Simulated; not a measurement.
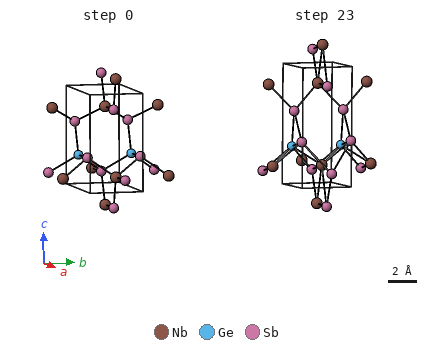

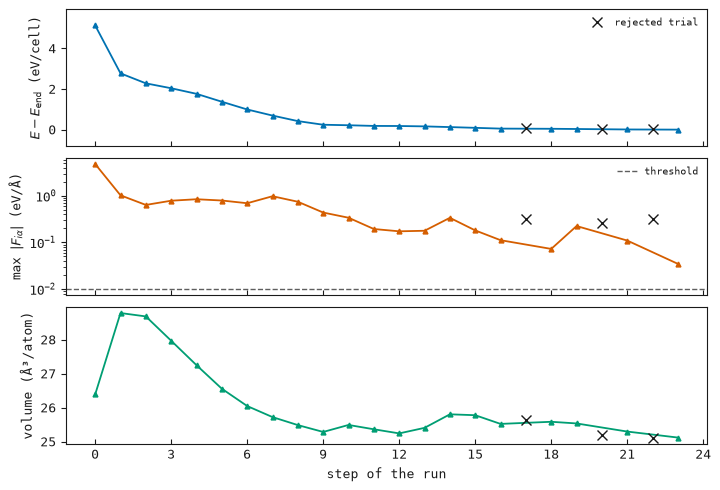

First and last geometry of a relaxation of solid Nb$_{2}$GeSb$_{4}$ (built on the Al2ZnSe4-6 type type), with the history of the run. The picture is a ball-and-stick view of the cell of the calculation, seen from a free direction.

Theory: DFT, PBEsol, plane waves, PAW.

The input:
```yaml
crystal:
  lattice:
    - [6.62023185, 0.0, 0.0]
    - [0.0, 3.93108518, 0.0]
    - [-0.04099725, 0.0, 7.09761476]
  atoms:
    - { symbol: Nb, position: [0.521115, 0.5, 0.83024] }
    - { symbol: Nb, position: [0.971585, 0.5, 0.151272] }
    - { symbol: Ge, position: [0.511239, 0.0, 0.344062] }
    - { symbol: Sb, position: [0.890441, 0.0, 0.350397] }
    - { symbol: Sb, position: [0.879472, 0.5, 0.829604] }
    - { symbol: Sb, position: [0.362688, 0.5, 0.156708] }
    - { symbol: Sb, position: [0.363459, 0.0, 0.671066] }
kpoints:
  mp_grid: { grid: [4, 6, 4] }
hamiltonian:
  xc: pbesol
scf:
  occupations: { method: fermi_dirac, width: 0.03 }
relax:
  f_tol: 0.01
  cell: {}
  max_steps: 120
```

Command:
```bash
dft run input.yaml --threads 4 --pin off --max-ram 4608MiB --backend cpu --events-out ev --progress --plain --runs-dir out
```

Q: What do the curves and the structures tell?

A: The run was cut off at its time limit before the relaxation converged, so the last structure is only a point on the way. Over 20 accepted moves (23 points after the start) the energy falls by 5.132 eV per cell of the calculation. Largest force component: 4.8 eV/Å at the start, 0.035 eV/Å at the end. Pressure: 19.19 GPa at the start and −0.02 GPa at the end. The line search rejected the trial steps at points 17, 20, 22 of the run. The atom that moves furthest relative to the cell is Nb2 (1.27 Å roughly along −a). Largest moves by element: Nb 1.27 Å, Sb 1.19 Å, Ge 0.28 Å. Cell: a 6.620 → 5.542 Å (−16.3 %), b 3.931 → 3.648 Å (−7.2 %), c 7.098 → 8.718 Å (+22.8 %), β 90.3° → 86.0°. Volume −4.8 %. Near-neighbour distances that change, for instance: Nb1–Sb5 4.248 → 2.850 Å, Ge3–Sb4 4.110 → 2.789 Å, Sb4–Sb7 4.177 → 2.939 Å, Nb2–Ge3 3.882 → 2.668 Å. New bonds form, among them: Ge3–Sb4 (4.11 → 2.79 Å), Nb1–Sb5 (4.25 → 2.85 Å), Nb2–Ge3 (3.88 → 2.67 Å), Nb2–Sb6 (4.03 → 2.83 Å). Bond angles that change, for instance: Sb4–Ge3–Sb7 112.1° → 64.2°, Sb5–Nb2–Sb6 105.5° → 57.6°, Nb2–Sb4–Ge3 102.1° → 55.7°. The space group stays Pm (No. 6).

```csv
step,"E − E(0), meV/atom","largest force component, eV/Å","pressure, GPa","volume, Å³/atom",note
0,0.00,4.8017,19.19,26.388,
1,-337.10,1.0240,4.36,28.782,
2,-407.40,0.6370,-0.33,28.683,
3,-441.98,0.7844,-2.43,27.967,
4,-481.24,0.8435,-2.67,27.248,
5,-536.92,0.7923,-1.58,26.555,
6,-591.28,0.6928,-0.06,26.046,
7,-634.23,0.9789,0.79,25.721,
8,-673.15,0.7455,0.83,25.485,
9,-698.74,0.4372,0.49,25.284,
10,-702.30,0.3386,-0.67,25.490,
11,-707.05,0.1939,-0.30,25.362,
12,-707.59,0.1731,0.61,25.241,
13,-710.27,0.1779,0.22,25.404,
14,-715.20,0.3370,0.00,25.803,
15,-720.44,0.1811,-0.26,25.777,
16,-725.94,0.1117,0.15,25.521,
17,-724.89,0.3217,0.10,25.646,rejected
18,-727.18,0.0726,-0.02,25.583,
19,-728.68,0.2247,-0.09,25.534,
20,-725.87,0.2566,-0.12,25.196,rejected
21,-731.98,0.1097,-0.09,25.295,
22,-731.30,0.3134,-0.63,25.104,rejected
23,-733.13,0.0347,-0.02,25.119,
```

The PBEsol relaxation behind this (7 atoms in its input) was stopped at its time limit after 5.7 min of wall time on 4 threads of Arm Neoverse V1, with a peak memory of 0.74 GiB. The host was shared with other jobs. The program was a development build.
